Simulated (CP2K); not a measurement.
# GeH4O2 (SMILES [OH][GeH2][OH]) at AM1

What is the vertical singlet–triplet gap of GeH4O2 at AM1? 

The results are computed with CP2K 2026.2.

10 further runs of the same task are left out: 3 that didn't finish, 7 set aside as unsound or not needed.

## Step 1: The molecule

GeH4O2 has 7 atoms, charge 0, and is taken as a singlet. SMILES: `[OH][GeH2][OH]`. The shape is that of a PBE0-D4/def2-TZVP optimisation. This is one conformer, not always the lowest.

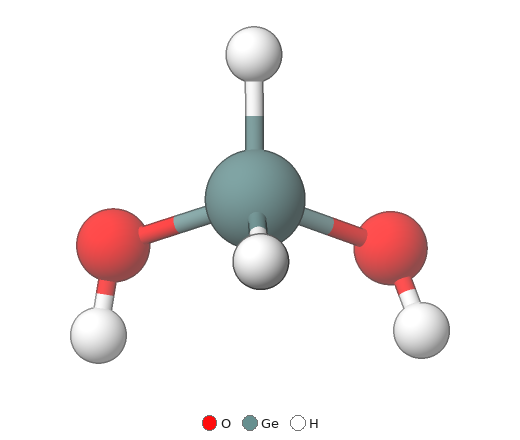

Viewed from a chosen angle; oxygen red, germanium teal, hydrogen white.

## Step 2: A single-point energy at AM1

run.inp

```
&FORCE_EVAL
   METHOD Quickstep
   &DFT
      CHARGE 0
      MULTIPLICITY 1
      &QS
         METHOD AM1
         EPS_DEFAULT 1.0E-10
         &SE
            &COULOMB
               CUTOFF [angstrom] 50
               RC_RANGE [angstrom] 0
            &END COULOMB
            &EXCHANGE
               CUTOFF [angstrom] 50
               RC_RANGE [angstrom] 0
            &END EXCHANGE
         &END SE
      &END QS
      &POISSON
         PERIODIC NONE
         POISSON_SOLVER ANALYTIC
      &END POISSON
      &SCF
         SCF_GUESS ATOMIC
         EPS_SCF 1.0E-06
         MAX_SCF 100
         ADDED_MOS 4
         &DIAGONALIZATION
            ALGORITHM STANDARD
         &END DIAGONALIZATION
         &MIXING
            METHOD DIRECT_P_MIXING
            ALPHA 0.4
         &END MIXING
      &END SCF
      &PRINT
         &MOMENTS
            PERIODIC F
            REFERENCE COM
            MAX_MOMENT 1
         &END MOMENTS
         &MO ON
            ENERGIES T
            OCCUPATION_NUMBERS T
            NDIGITS 6
            &EACH
               QS_SCF 0
            &END EACH
            ADD_LAST NUMERIC
         &END MO
         &HIRSHFELD OFF
         &END HIRSHFELD
      &END PRINT
   &END DFT
   &SUBSYS
      &CELL
         ABC [angstrom] 13.3 12.6 12.9
         PERIODIC NONE
      &END CELL
      &COORD
         SCALED T
         O    0.38822180   0.45407540   0.46267442
         Ge   0.50211654   0.51701190   0.49982171
         O    0.60165789   0.42368651   0.50720930
         H    0.37742481   0.45386111   0.38917054
         H    0.52767293   0.60300397   0.41886047
         H    0.48737970   0.55559127   0.61082946
         H    0.62257519   0.39699603   0.44097674
      &END COORD
   &END SUBSYS
&END FORCE_EVAL

&GLOBAL
   PROJECT run
   RUN_TYPE ENERGY
   PRINT_LEVEL MEDIUM
&END GLOBAL
```

Run with:

```console
$ OMP_NUM_THREADS=1 cp2k.psmp run.inp > run.out
```

Output:

```text
CP2K| version string:                                       CP2K version 2026.2
[...]
 GLOBAL| Method name                                                        CP2K
[...]
 GLOBAL| Run type                                                         ENERGY
[...]
                             - Atoms:                                          7
[...]
                             - Spherical basis functions:                     16
[...]
 Number of electrons:                                                         20
[...]
     1 P_Mix/Diag. 0.40E+00    0.0     0.82489108       -24.6529907393 -2.47E+01
[...]
    17 DIIS/Diag.  0.18E-06    0.0     0.00000020       -28.6433399882 -3.59E-12
  *** SCF run converged in    17 steps ***
  Core-core repulsion energy [eV]:                            941.52583530387687
  Core Hamiltonian energy [eV]:                             -1297.74936142245429
  Two-electron integral energy [eV]:                         -846.40278647107300
  Electronic energy [eV]:                                   -1720.95075465799073
  Total energy [eV]:                                         -779.42491935411397
  Atomic reference energy [eV]:                               774.57718650174877
  Heat of formation [kcal/mol]:                              -111.79138417544578
[...]
 SE_DIPOLE| Moment [Debye]         -0.41254176      -1.47991255       2.39355690
 SE_DIPOLE| Derivative [a.u.]       0.00000000       0.00000000       0.00000000
 ENERGY| Total FORCE_EVAL ( QS ) energy [hartree]            -28.643339988249799
[...]
```

Run time: 0.28 s. Hardware: 1 thread of Arm Neoverse V1, shared host.

## Step 3: The triplet, same level

run.inp

```
&global
  project_name run
  run_type ENERGY
  print_level MEDIUM
&end global

&force_eval
  method QS
  &dft
    multiplicity 3
    uks T
    &qs
      method AM1
      eps_default 1.0E-10
      &se
        &coulomb
          cutoff [angstrom] 50
          rc_range [angstrom] 0
        &end coulomb
        &exchange
          cutoff [angstrom] 50
          rc_range [angstrom] 0
        &end exchange
      &end se
    &end qs
    &poisson
      periodic NONE
      poisson_solver ANALYTIC
    &end poisson
    &scf
      scf_guess ATOMIC
      eps_scf 1.0E-06
      max_scf 40
      &ot
        minimizer CG
        preconditioner FULL_SINGLE_INVERSE
      &end ot
      &outer_scf
        eps_scf 1.0E-06
        max_scf 10
      &end outer_scf
    &end scf
    &print
      &moments
        periodic F
        reference COM
        max_moment 1
      &end moments
      &mo_cubes
        nlumo 3
        nhomo -1
        write_cube F
      &end mo_cubes
      &hirshfeld OFF
      &end hirshfeld
    &end print
  &end dft
  &subsys
    &cell
      abc 13.3 12.6 12.9
      periodic NONE
    &end cell
    &coord
      SCALED T
      O    0.38822180   0.45407540   0.46267442
      Ge   0.50211654   0.51701190   0.49982171
      O    0.60165789   0.42368651   0.50720930
      H    0.37742481   0.45386111   0.38917054
      H    0.52767293   0.60300397   0.41886047
      H    0.48737970   0.55559127   0.61082946
      H    0.62257519   0.39699603   0.44097674
    &end coord
  &end subsys
&end force_eval
```

Run with:

```console
$ OMP_NUM_THREADS=1 cp2k.psmp -i run.inp > run.out 2>&1
```

Output:

```text
CP2K| version string:                                       CP2K version 2026.2
[...]
 GLOBAL| Method name                                                        CP2K
[...]
 GLOBAL| Run type                                                         ENERGY
[...]
                             - Atoms:                                          7
[...]
                             - Spherical basis functions:                     16
[...]
 Number of electrons:                                                         11
[...]
     1 OT CG       0.80E-01    0.0     0.20620114       -25.5248194585 -2.55E+01
[...]
    14 OT CG       0.50E+00    0.0     0.00000059       -28.4920026870 -1.18E-10
  *** SCF run converged in    14 steps ***
  Core-core repulsion energy [eV]:                            941.52583530387687
  Core Hamiltonian energy [eV]:                             -1295.05096188783887
  Two-electron integral energy [eV]:                         -843.56339074836137
  Electronic energy [eV]:                                   -1716.83265726201967
  Total energy [eV]:                                         -775.30682195814279
  Atomic reference energy [eV]:                               774.57718650174877
  Heat of formation [kcal/mol]:                               -16.82579467512839
[...]
 SE_DIPOLE| Moment [Debye]         -0.44311923      -1.51107091       2.59747037
 SE_DIPOLE| Derivative [a.u.]       0.00000000       0.00000000       0.00000000
 *** WARNING in qs_scf_post_se.F:140 :: Printing of MO cube files not ***
 *** implemented for Semi-Empirical method.                           ***
 ENERGY| Total FORCE_EVAL ( QS ) energy [hartree]            -28.492002687005602
[...]
```

Wall time 1.3 s (1 thread of Arm Neoverse V1, shared host).

## Step 4: What came out

Level: AM1.

| quantity | value |
| --- | --- |
| singlet: total energy | -28.64334 Eh |
| singlet: dipole moment | 2.84 D |
| singlet: HOMO energy | -11.31 eV |
| singlet: LUMO energy | 0.74 eV |
| singlet: HOMO–LUMO gap | 12.05 eV |
| singlet: heat of formation | -111.8 kcal/mol |
| triplet: total energy | -28.49200 Eh |
| triplet: dipole moment | 3.04 D |
| triplet: heat of formation | -16.8 kcal/mol |
| vertical energy of the triplet above the singlet | 4.118 eV |

In words: At this shape the triplet lies 4.12 eV (95 kcal/mol) above the singlet.
